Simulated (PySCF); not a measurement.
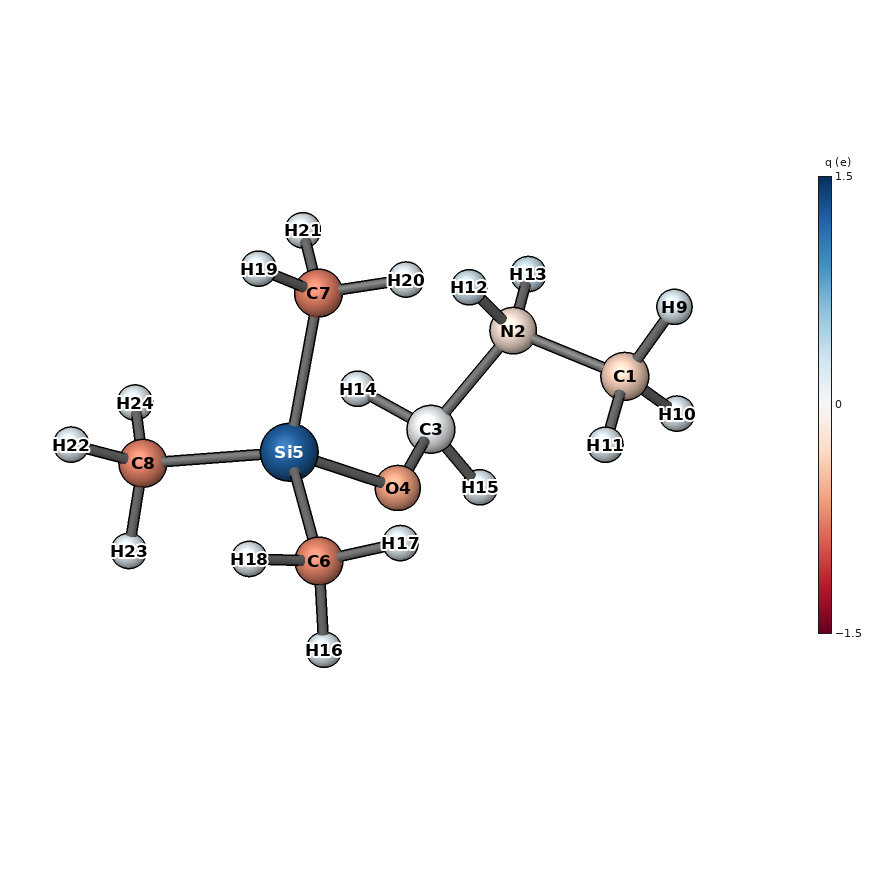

Atoms are coloured by their IAO charges. The species has charge +1 and is a spin singlet. The geometry was computed by an optimisation with GFN2-xTB. No frequency run is at hand to confirm it as a minimum. Level of theory: PBE0/pcSseg-1, gas phase (PySCF 2.14.0).

List the IAO charges.

| atom | value (e) |
| --- | --- |
| C1 | −0.33 |
| N2 | −0.20 |
| C3 | 0.06 |
| O4 | −0.60 |
| Si5 | 1.24 |
| C6 | −0.73 |
| C7 | −0.76 |
| C8 | −0.74 |
| H9 | 0.19 |
| H10 | 0.19 |
| H11 | 0.20 |
| H12 | 0.31 |
| H13 | 0.32 |
| H14 | 0.15 |
| H15 | 0.18 |
| H16 | 0.18 |
| H17 | 0.17 |
| H18 | 0.17 |
| H19 | 0.19 |
| H20 | 0.15 |
| H21 | 0.15 |
| H22 | 0.18 |
| H23 | 0.18 |
| H24 | 0.16 |

The geometry is semi-empirical. Around Si such bond lengths and angles can be off by a tenth of an ångström or more and by several degrees, and values that hang on the shape move with them.

The PBE0/pcSseg-1 NMR shielding run behind this (24 atoms in its input) took 43 s of wall time on one thread of Arm Neoverse V1, with a peak memory of 1 GiB. The host was shared with other jobs.
